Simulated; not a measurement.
# Ir(111) slab, 5 layers: phonon inputs changed

Which inputs matter for the phonons of Ir(111) slab, 5 layers, and which break the run?

Program: an electronic-structure code. Level of theory: DFT PBEsol, scalar-relativistic, plane waves, PAW; PAW set soft_1. Results are calculated unless marked as measured.

## (1) Starting point

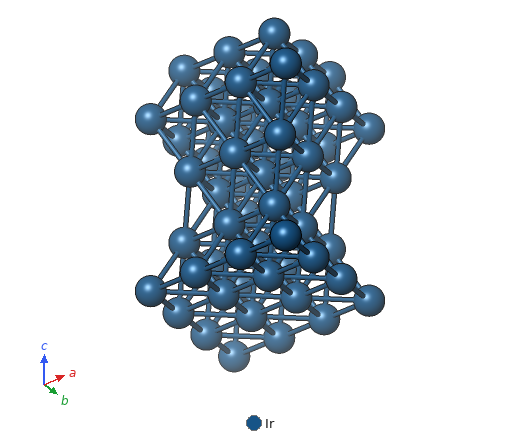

The starting structure, seen from a free direction (iridium blue). 3×3×1 cells are drawn. Some periodic images of atoms are drawn too.

The cell holds 5 atoms: 5 Ir. Cell: a = 2.678 Å, b = 2.678 Å, c = 41.536 Å, α = 90.0°, β = 90.0°, γ = 120.0°. It derives from Ir. Vacuum lies along c.

## (2) Zone-centre response

The cell comes from relaxations at this level that are not shown. The zone centre comes first: it holds the modes that light can see, as far as symmetry allows. No field response is asked, since the mesh shows no gap.

File input.yaml:

```yaml
crystal:
  lattice:
    - [2.6781430258, 2.8472e-06, 0.0]
    - [-1.3390739787, 2.3193384717, 0.0]
    - [0.0, 0.0, 41.5361662412]
  atoms:
    - { symbol: Ir, position: [0.0, 0.0, 0.1573157482] }
    - { symbol: Ir, position: [0.3333333333, 0.6666666667, 0.2098295555] }
    - { symbol: Ir, position: [0.6666666667, 0.3333333333, 0.2632416756] }
    - { symbol: Ir, position: [0.0, 0.0, 0.3166537957] }
    - { symbol: Ir, position: [0.3333333333, 0.6666666667, 0.369167603] }
  periodic: [true, true, false]
kpoints:
  mp_grid: { grid: [18, 18, 1] }
hamiltonian:
  xc: pbesol
  pseudopotentials: { kind: paw, paw: { folder: soft_1 }, xc_functional: pbe }
scf:
  occupations: { method: methfessel_paxton, width: 0.2 }
output:
  eigenvalues: true
phonons:
  method: dfpt
```

The run is started by

```
$ dft run input.yaml --threads 4 --pin off --max-ram 16384MiB --backend cpu --events-out ev --progress --plain --runs-dir out
```

Numbers of over 12 decimals in the logs are rounded to 6 here.

The log of the run:

```text
Warning: crystal.symmetry: narrowed to the stabiliser of the run's FFT grids — unitary ops 12 → 6. A phonons.method: dfpt run fills in the rows of the dynamical matrix that it does not solve by its symmetry operations, which is exact only for operations that map its FFT grids onto themselves: filled in by any other, the frequencies could depend on the order in which like atoms are typed, or, by more than the grids' own error, on where the crystal sits among the grids' points. Excluded: 6 operations. The run can therefore solve more perturbations, solve them on more k-points, or both, and cost more. [rest of the remark cut]
Engine: dft, aarch64-unknown-linux-gnu
Pseudopotentials: kind: paw
Pseudopotential: Ir, paw, valence charge 17, recommended cutoff 420 eV (normal), soft_1/Ir.paw
Functional definition: PBEsol
  exchange = pbesol_x
  correlation = pbesol_c
Crystal: 5 atoms, lattice volume = 258.003 Å³
Basis set: ecut = 420 eV, 5137 PW (Γ), exchange–correlation on 36×36×576 points (8 copies of the dense FFT grid, shifted against one another)
Bands: 51, of which v1, the nominal top of the filled ones, is band 43 counted from 1 (42 counted from 0)
Symmetry: 12 space group operations
k-points: 91 of 324 (irreducible under 2 space group operations, time reversal used)
Non-local potential: Ir, projectors of the file, l = 0: 3, l = 1: 2, l = 2: 2, l = 3: 1
PAW form: soft (Blöchl's): semilocal exchange-correlation on the pseudo side does not see the compensation charge
PAW frozen core: Ir, regenerated for the run's functional, and the local potential with it (the file was generated under x = pbe(κ = 0.804, μ = 0.219515), c = pbe(β = 0.066725))
PAW one-centre angular grid: Ir, 590 points (default); XC on 64 Gauss nodes
Initial density: superposition of atomic densities (neutral atoms: chi_scale 0, normalization atom)
Initial wavefunctions: pseudopotential atomic-orbital guess
Functional: x = pbesol(κ = 0.804, μ = 0.123457), c = pbesol(β = 0.046)
iter 1 solved again at ethr=2.52e-3 eV; its pass at ethr=3.10e-3 eV (dr2=2.14e0 eV) is discarded
SCF iter   1: F=—  HF=-59000.806999 eV  |F-HF|=—  |Δ(HF+E_count)|=         —  Δρ=2.81e-2  dr2=2.15e0  ethr=2.52e-3  ⟨swp⟩=4.2  Hψ=91091  notcnv=0  defer=56
automatic band count: the SCF goes on with 59 bands, as 51 were too few: they end inside the smearing window of the response
preconditioner: auto → LDOS  [metal: Δε(μ)=0.054 eV  Ē_g=10.314 eV  σ=0.200 eV  W_gap=0.22  n_scr=28 (ndim 8)  ℏωp=15.5 eV  f_vac=0.691  D(μ)=4.31/eV (n_scr^D=22)  β→1.0]
SCF iter   2: F=—  HF=-59000.890513 eV  |F-HF|=—  |Δ(HF+E_count)|=   8.35e-2  S|Δr|=    0.00e0  Δρ=2.48e-2  dr2=2.81e0  ethr=2.52e-3  ⟨swp⟩=4.1  Hψ=19289  notcnv=0  defer=546
SCF iter   3: F=—  HF=-59000.141384 eV  |F-HF|=—  |Δ(HF+E_count)|=   7.49e-1  S|Δr|=    0.00e0  Δρ=3.40e-3  dr2=6.62e-2  ethr=2.52e-3  ⟨swp⟩=3.8  Hψ=11963  notcnv=0  defer=623
SCF iter   4: F=—  HF=-59000.142406 eV  |F-HF|=—  |Δ(HF+E_count)|=   1.02e-3  S|Δr|=    0.00e0  Δρ=1.57e-3  dr2=7.66e-3  ethr=7.79e-5  ⟨swp⟩=3.6  Hψ=12883  notcnv=0  defer=600
SCF iter   5: F=—  HF=-59000.140783 eV  |F-HF|=—  |Δ(HF+E_count)|=   1.62e-3  S|Δr|=    0.00e0  Δρ=4.19e-4  dr2=5.35e-4  ethr=9.02e-6  ⟨swp⟩=3.6  Hψ=11191  notcnv=0  defer=600
SCF iter   6: F=—  HF=-59000.140963 eV  |F-HF|=—  |Δ(HF+E_count)|=   1.81e-4  S|Δr|=    0.00e0  Δρ=1.74e-4  dr2=1.08e-4  ethr=6.30e-7  ⟨swp⟩=3.5  Hψ=11775  notcnv=0  defer=600
SCF iter   7: F=—  HF=-59000.140953 eV  |F-HF|=—  |Δ(HF+E_count)|=   1.03e-5  S|Δr|=    0.00e0  Δρ=7.87e-5  dr2=1.94e-5  ethr=1.27e-7  ⟨swp⟩=3.6  Hψ=10089  notcnv=0  defer=600
SCF iter   8: F=—  HF=-59000.140960 eV  |F-HF|=—  |Δ(HF+E_count)|=   6.94e-6  S|Δr|=    0.00e0  Δρ=1.72e-5  dr2=6.76e-7  ethr=2.28e-8  ⟨swp⟩=3.6  Hψ=11277  notcnv=0  defer=600
SCF iter   9: F=—  HF=-59000.141294 eV  |F-HF|=—  |Δ(HF+E_count)|=   3.34e-4  S|Δr|=    0.00e0  Δρ=9.43e-6  dr2=1.82e-7  ethr=7.95e-10  ⟨swp⟩=4.1  Hψ=13206  notcnv=0  defer=600
SCF iter  10: F=—  HF=-59000.141294 eV  |F-HF|=—  |Δ(HF+E_count)|=   6.08e-8  S|Δr|=    0.00e0  Δρ=1.93e-6  dr2=1.31e-8  ethr=2.15e-10  ⟨swp⟩=4.4  Hψ=13210  notcnv=0  defer=600
SCF iter  11: F=—  HF=-59000.141294 eV  |F-HF|=—  |Δ(HF+E_count)|=   8.21e-9  S|Δr|=    0.00e0  Δρ=3.47e-7  dr2=5.01e-10  ethr=1.54e-11  ⟨swp⟩=3.5  Hψ=10888  notcnv=0  defer=600
SCF iter  12: F=—  HF=-59000.141294 eV  |F-HF|=—  |Δ(HF+E_count)|=   1.99e-9  S|Δr|=    0.00e0  Δρ=8.95e-8  dr2=2.98e-11  ethr=1.00e-12  ⟨swp⟩=4.4  Hψ=11628  notcnv=0  defer=600
SCF iter  13: F=—  HF=-59000.141294 eV  |F-HF|=—  |Δ(HF+E_count)|=  2.62e-10  S|Δr|=    0.00e0  Δρ=3.66e-8  dr2=1.62e-11  ethr=1.00e-12  ⟨swp⟩=34.6  Hψ=58607  notcnv=0
SCF iter  14: F=-59000.141294 eV  HF=-59000.141294 eV  |F-HF|=7.28e-12  |Δ(HF+E_count)|=  1.46e-10  S|Δr|=    0.00e0  Δρ=1.08e-8  dr2=1.03e-12  ethr=1.00e-12  ⟨swp⟩=11.5  Hψ=30855  notcnv=0
SCF 1 converged in 14 iterations: F = -59000.141294 eV  dr2 = 1.03e-12
  greatest PAW one-centre occupation: 1.000 electrons in one spin orbital (limit 2), on the Ir atom at site 2 (counted from 0), in its partial waves of l = 0
DFPT response loops at Γ: preconditioner auto → none (partly filled bands, converged f_vac=0.693); β = 0.50; Broyden in place of MSR1
SCF converged after 14 iterations
Stability not checked: this state was not tested for a lower state beside it, because cold or Methfessel-Paxton smearing, or corrected tetrahedra, fill the levels in a way that the test cannot read (fill_not_monotonic; see scf.lower_state_search)
Free energy (F): -59000.141294 eV
Harris-Foulkes:  -59000.141294 eV  (|F-HF|=7.28e-12)
Internal energy: -59000.145289 eV  (E = F + TS)
E sigma→0 (E₀):  -59000.142293 eV
Entropy (-TS):   0.003995 eV (0.799 meV/atom)
Fermi energy:    -5.651330 eV
--- Per-component energies (eV) ---
  E_band       = -3075.206706
  E_kinetic    = 2700.634465
  E_local      = -716618.638798  (includes V_loc(G=0)·N_el)
  E_nonlocal   = 966.534681
  E_hartree    = 356285.951347
  E_xc         = -1144.383715
  E_vxc        = -1280.795374  (∫ρ·V_xc dr)
  E_paw        = -45650.193535  (= ΣΔE_a)
  E_vpaw       = -1414.846609  (= ΣTr[D̂ρ^β])
  E_aug_tail   = 0.001721  (compensation charges beyond the density's cutoff)
  E_ewald      = 344458.621805
  E_core_change = 1.326741  (= ΣΔE_core)
  E_smearing   = 0.003995  (= −TS)
  E_closure    = 0.000000  (closes the sum)
  Σ components = -59000.141294   (vs F -59000.141294, Δ=0.00e0)
--- Band table (eV; the first three rows and the last of 91) ---
  k-point 0: bands = [... 39 lower, -6.8650, -6.8650, -6.7312, -6.7312, -6.2512, -6.1269, -6.1269, -5.6790, ... 12 higher]
  k-point 1: bands = [... 39 lower, -7.0576, -7.0225, -6.7034, -6.6714, -6.6251, -6.2781, -6.1180, -5.8405, ... 12 higher]
  k-point 2: bands = [... 39 lower, -7.4732, -7.2372, -7.0888, -7.0458, -6.6754, -6.4548, -6.0981, -5.3800, ... 12 higher]
  k-point 90: bands = [... 39 lower, -6.6369, -6.5170, -5.7648, -4.8451, -4.6230, -4.2680, -2.4834, -2.1827, ... 12 higher]
  ° read free of the cell's end (the report's vacuum.weakly_bound_levels)
--- Phonons (Γ-DFPT): 10 representative perturbations + reference, on 91 of 324 k-points (Σ response iterations 53) ---
  ASR residual: 2.377e-4 → 0.000e0 eV/Å²; symmetrization residual: 3.925e-4 eV/Å²
  The last average, over the group as it would stand without the narrowing to the FFT grids, took up to 1.459e-5 eV/Å² of the zone centre's force constants
  ASR residual per site (eV/Å²): 2.37e-4 1.95e-4 3.75e-5 1.90e-4 2.38e-4
  Γ frequencies (cm⁻¹): 0.00 0.00 0.00 47.01 47.01 77.40 77.40 86.14 106.82 106.82 121.10 121.10 151.88 195.52 205.22
  non-analytic LO–TO correction: not included (Born effective charges unavailable; polar crystals: no LO–TO splitting at Γ)
```

Run time: 9.5 min. Hardware: 4 threads of Arm Neoverse V1, shared host; peak memory 3.2 GiB.

The column dr2 measures how far the density is from self-consistency, as an energy; F and HF (Harris–Foulkes) agree once it is small.

Numbers from this step:

```
gap on the k-mesh                                : 0 eV
sum-rule residual before enforcement             : 2.38e-4 eV/Å²
point group                                      : -3m
area per atom                                    : 1.242 Å²
highest optical zone-centre mode (no LO-TO term) : 205.2 cm⁻¹
lowest optical zone-centre mode                  : 47.01 cm⁻¹
```

Patterns of degenerate modes are one choice out of their space. Modes at Γ:

```
mode  frequency (cm⁻¹)  symmetry
   1               0.0  acoustic
   2               0.0  acoustic
   3               0.0  acoustic
   4              47.0        Eg
   5              47.0        Eg
   6              77.4        Eu
   7              77.4        Eu
   8              86.1       A1g
   9             106.8        Eg
  10             106.8        Eg
  11             121.1        Eu
  12             121.1        Eu
  13             151.9       A2u
  14             195.5       A1g
  15             205.2       A2u
```

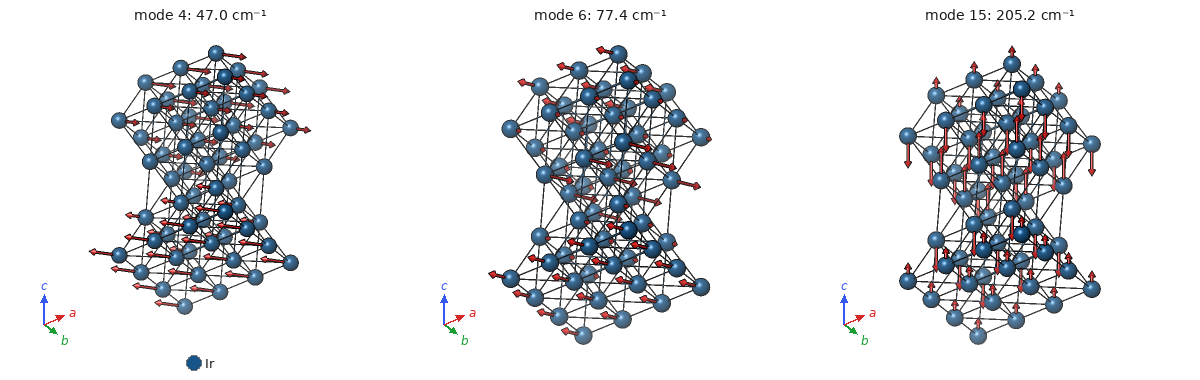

Displacement patterns of modes 4, 6 and 15 at Γ; arrows are exaggerated. 3×3×1 cells are drawn. Some periodic images of atoms are drawn too.

Before it was imposed, the acoustic sum rule was missed by 2.4e-4 eV/Å². Small misses are needed for a sound result but don't prove that mesh and cutoff are converged. The lowest optical mode is real, 47.0 cm⁻¹.

## (3) Response at finite wavevector

Stability and thermal properties need the whole zone. Linear response on a 3×3×1 q mesh gives force constants as far as a supercell of that size would.

input.yaml: that of step 2 with these lines changed.

```diff
@@ -23 +23,10 @@
   method: dfpt
+  qmesh: [3, 3, 1]
+  temperatures: { t_max: 1000, t_step: 50 }
+  qpath:
+    path:
+      - [0.0, 0.0, 0.0]
+      - [0.5, 0.0, 0.0]
+      - [0.33333333, 0.33333333, 0.0]
+      - [0.0, 0.0, 0.0]
+    npoints: 10
```

The log of the run:

```text
[...]
Crystal: 5 atoms, lattice volume = 258.003 Å³
Basis set: ecut = 420 eV, 5137 PW (Γ), exchange–correlation on 36×36×576 points (8 copies of the dense FFT grid, shifted against one another)
Bands: 51, of which v1, the nominal top of the filled ones, is band 43 counted from 1 (42 counted from 0)
Symmetry: 12 space group operations
k-points: 37 of 324 (irreducible under 6 space group operations, time reversal used)
[...]
SCF iter  14: F=-59000.141294 eV  HF=-59000.141294 eV  |F-HF|=5.31e-10  |Δ(HF+E_count)|=  2.55e-10  S|Δr|=    0.00e0  Δρ=1.44e-8  dr2=1.78e-12  ethr=1.00e-12  ⟨swp⟩=11.5  Hψ=12868  notcnv=0
SCF 1 converged in 14 iterations: F = -59000.141294 eV  dr2 = 1.78e-12
[...]
phonons: the bands overlap, so this run is a metal and interpolates without the dipole-dipole term. If the crystal is really an insulator or semiconductor, its LO-TO splitting is missing
NSCF: frozen V_eff on 37 k-points
[...]
DFPT response loops at q = (0, 0, 0) (fractional): preconditioner auto → none (partly filled bands, converged f_vac=0.693); β = 0.50; Broyden in place of MSR1
[...]
SCF converged after 14 iterations
[...]
Free energy (F): -59000.141294 eV
[...]
Internal energy: -59000.145289 eV  (E = F + TS)
E sigma→0 (E₀):  -59000.142293 eV
Entropy (-TS):   0.003995 eV (0.799 meV/atom)
Fermi energy:    -5.651330 eV
[...]
--- Band table (eV; the first three rows and the last of 37) ---
  k-point 0: bands = [... 39 lower, -6.8650, -6.8650, -6.7312, -6.7312, -6.2512, -6.1269, -6.1269, -5.6790, ... 12 higher]
  k-point 1: bands = [... 39 lower, -7.0576, -7.0225, -6.7034, -6.6714, -6.6251, -6.2781, -6.1180, -5.8405, ... 12 higher]
  k-point 2: bands = [... 39 lower, -7.4732, -7.2372, -7.0888, -7.0458, -6.6754, -6.4548, -6.0981, -5.3800, ... 12 higher]
  k-point 36: bands = [... 39 lower, -6.9166, -5.6266, -5.6266, -5.2083, -5.1039, -5.1039, -0.0320, -0.0320, ... 12 higher]
  ° read free of the cell's end (the report's vacuum.weakly_bound_levels)
--- Phonons (Γ-DFPT): 10 representative perturbations + reference (Σ response iterations 61) ---
  ASR residual: 4.457e-4 → 0.000e0 eV/Å²; symmetrization residual: 5.774e-4 eV/Å²
[...]
ASR residual per site (eV/Å²): 8.30e-5 4.46e-4 3.02e-4 2.26e-4 2.78e-4
[...]
--- Phonons (arbitrary-q DFPT): 3 irreducible q on the 3×3×1 mesh ---
  q = [0.0000, 0.0000, 0.0000] (star 1, of the zone-centre solve; hermiticity 6.06e-5, symmetrization 3.72e-6, taken by the last average 1.80e-5): -0.00 -0.00 0.00 47.01 47.01 77.40 77.40 86.14 106.82 106.82 121.10 121.10 151.88 195.52 205.22
  q = [0.0000, 0.3333, 0.0000] (star 6, 15 solved perturbations in 4095 linear systems a pass and spin channel, the states on 324 of 324 k-point pairs; hermiticity 2.21e-5, symmetrization 1.86e-6, taken by the last average 1.32e-5): 97.10 102.67 105.66 117.00 120.61 130.16 137.46 141.06 146.84 148.41 167.79 183.28 193.22 199.28 201.90
[...]
sum rule: each row above includes the acoustic sum rule's correction from the zone centre's row sums; it moved no ω² by more than (0.79 cm⁻¹)²
  mesh force constants: q→R imaginary residual 0.00e0; ASR residual 4.457e-4 → 0.000e0 eV/Å²; symmetrization residual 1.243e-14 eV/Å²
  interpolated dispersion: 31 rows × 15 modes
  density of states and harmonic sums: on the 27×27×1 q-mesh, interpolated from the force constants of a 3×3×1 supercell (no non-analytic term)
  largest difference from the sums on the solved wave vectors: F 6.83e-2 eV, S 9.66e-5 and C_V 2.84e-5 eV/K
  zero-point energy: 0.132126 eV/cell   skipped modes (ω ≤ 0): 3   left out of the sums: 2.74e-4 of the cell's modes: C_V's classical limit lies that fraction below 3 k_B per atom; for a crystal, a wire or a layer, F and S can be off by more, and a phonons.interpolated_qmesh denser along its periods is the remedy for the sampling
```

Wall time 71 min (4 threads); peak memory 8.2 GiB; 4.7 h of CPU time.

Numbers from this step:

```yaml
sum_rule_residual_before_enforcement: 4.46e-4 eV/Å²
lowest_frequency_on_the_path: 0 cm⁻¹
highest_frequency: 216.8 cm⁻¹
mean_frequency: 142.1 cm⁻¹
lowest_mode_on_the_q_mesh_acoustic_ones_at_the_zone_centre_apart: 47.01 cm⁻¹
zero_point_energy_per_atom: 26.43 meV
heat_capacity_at_300_k: 23.94 J/(mol atoms K)
vibrational_entropy_at_300_k: 35.95 J/(mol atoms K)
```

Frequencies (cm⁻¹) solved at each irreducible wavevector; negative means imaginary. Frequencies by wavevector, by row:

```
q in reciprocal lattice units  star  mode 1  mode 2  mode 3  mode 4  mode 13  mode 14  mode 15
                        0 0 0     1       0       0       0      47    151.9    195.5    205.2
                   0 0.3333 0     6    97.1   102.7   105.7     117    193.2    199.3    201.9
              0.3333 0.3333 0     2   116.7   116.7   128.4   128.4      177    181.3    191.8
```

Symmetry leaves 3 wavevectors to solve. The lowest mode among them, the acoustic zeros apart, lies at Γ and is real, 47.0 cm⁻¹.

(Continued in part 2 of 2.)

[Logs are printed without paths, hosts, clocks, repeated set-up lines and the standing remarks that a program may print on its own settings, such as how far it seeks lower states.]

[Hosts, paths, dates, database ids (printed as entryN), source tags and the programs' standing remarks are cut or masked in the printed files.]
